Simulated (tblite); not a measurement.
Run report: MoH3O3F3, polarizability calculation

The run: polarizability calculation of MoH3O3F3, SMILES [OH][Mo]([OH])([OH])([F])([F])[F]. Method and program: GFN1-xTB, R-SCC (tblite 0.8.0).

The geometry: force field.

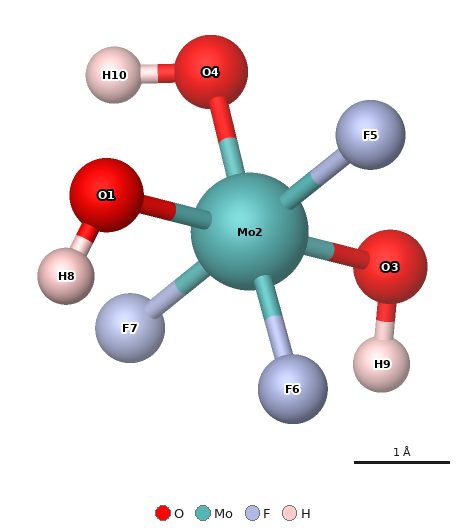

The input geometry (ball-and-stick view, seen at a tilt; atoms are numbered from 1 in the order of the input). Sticks mark near contacts. Bond lengths as drawn: F–Mo 1.98 to 1.99 Å, H–O 0.96 to 1.06 Å and Mo–O 2.00 to 2.03 Å.

**Input (job.py)**
```python
"""GFN1-xTB finite-field polarizability"""
import json
import numpy as np
from tblite.interface import Calculator
from tblite.library import ffi

symbols = ["O", "Mo", "O", "O", "F", "F", "F", "H", "H", "H"]
numbers = np.array([8, 42, 8, 8, 9, 9, 9, 1, 1, 1])
positions = np.array([  # bohr
    [-3.300785, -1.630267, 0.354891],
    [-0.148155, 0.398543, -0.121509],
    [3.042648, 2.360457, -0.610004],
    [0.935414, -1.811869, -3.074773],
    [-1.869506, 2.724985, -2.482344],
    [-1.056735, 2.626152, 2.749740],
    [1.644440, -1.925442, 2.221751],
    [-3.431554, -1.846262, 2.157878],
    [3.810255, 2.584012, 1.221141],
    [0.531013, -3.577252, -2.411291],
])

def dipole(field):
    tb = Calculator("GFN1-xTB", numbers, positions, charge=0, uhf=0)
    tb.set("verbosity", 0)
    tb.set("accuracy", 0.01)
    tb.add("electric-field", ffi.new("double[3]", list(field)))
    return tb.singlepoint()

F = 0.01  # field step, atomic units
res = dipole([0.0, 0.0, 0.0])
alpha = np.array([(dipole(F * v).get('dipole') - dipole(-F * v).get('dipole')) / (2 * F) for v in np.eye(3)])
print(f"E = {res.get('energy'):.8f} Eh")
print("polarizability tensor (bohr^3)")
for row in alpha:
    print("".join(f"{v:12.4f}" for v in row))
w = np.linalg.eigvalsh((alpha + alpha.T) / 2)
print("principal values", np.round(w, 3), " isotropic %.3f" % w.mean())
out = {k: np.asarray(res.get(k)).tolist() for k in ("energy", "gradient", "charges", "dipole", "orbital-energies", "orbital-occupations")}
out.update(symbols=symbols, positions=(positions * 0.529177210903).tolist(), alpha=alpha.tolist())
json.dump(out, open("results.json", "w"))
```

Command:
```bash
python job.py
```

**Output**
```
E = -33.37242268 Eh
polarizability tensor (bohr^3)
     35.1455      1.6672     -0.1441
      1.6359     37.0877      1.0043
     -0.1373      1.0200     36.8438
principal values [34.052 36.564 38.461]  isotropic 36.359
```

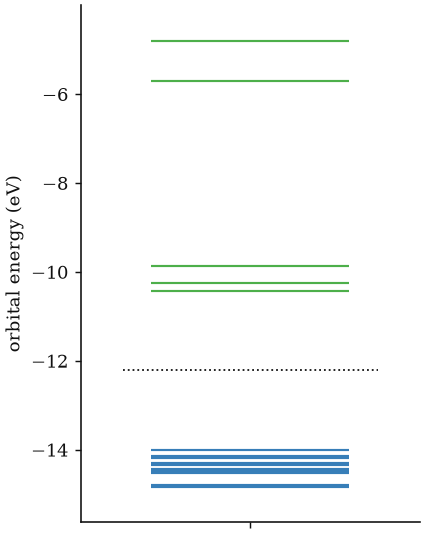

Orbital energies near the frontier; the dotted line parts filled from empty levels, and levels within 0.02 eV of each other stand side by side. Highest filled −14.00 eV, lowest empty −10.43 eV, 3.57 eV apart.

**Key numbers**

```csv
quantity,value
outcome,converged
total energy,−33.372423 hartree
basis functions,39
largest force,4.554 eV/Å
HOMO,−14.00 eV
LUMO,−10.43 eV
dipole moment,5.27 D
hardware,"1 thread of Intel Xeon (Granite Rapids), 16 GiB of memory available, shared host"
peak memory,0.067 GiB
```

**Remarks**

Settings chosen away from the usual ones: displacement. These settings are looser than, or depart from, a standard set-up, so the numbers are not reference values for this system.

The tblite run behind this (10 atoms in its input) needed 0.14 s (wall time) on one thread of Intel Xeon 6975P-C (Granite Rapids). The machine was shared with other jobs, which can slow a run.
